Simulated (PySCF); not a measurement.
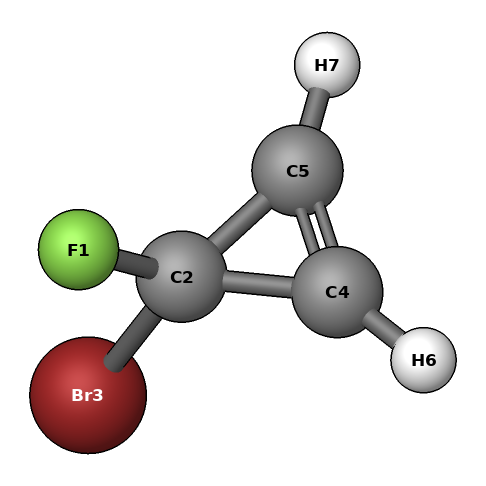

The questions are on Hirshfeld charges. Computed geometry: PBE0-D3(BJ)/def2-SVP optimisation. No frequency run is at hand to confirm it as a minimum. Properties computed with PBE0/pcSseg-1 in cyclohexane (IEF-PCM) (PySCF 2.14.0).

### Which atom carries the highest charge (most positive or least negative)?

H6, H7 (0.10 e).

### And the lowest?

F1 (−0.12 e).

List the Hirshfeld charges.

```tsv
atom	value (e)
F1	−0.12
C2	0.07
Br3	−0.10
C4	−0.03
C5	−0.03
H6	0.10
H7	0.10
```

Cost: the PBE0/pcSseg-1 NMR shielding run behind this (7 atoms in its input) took 12 s on one thread (processor not recorded).
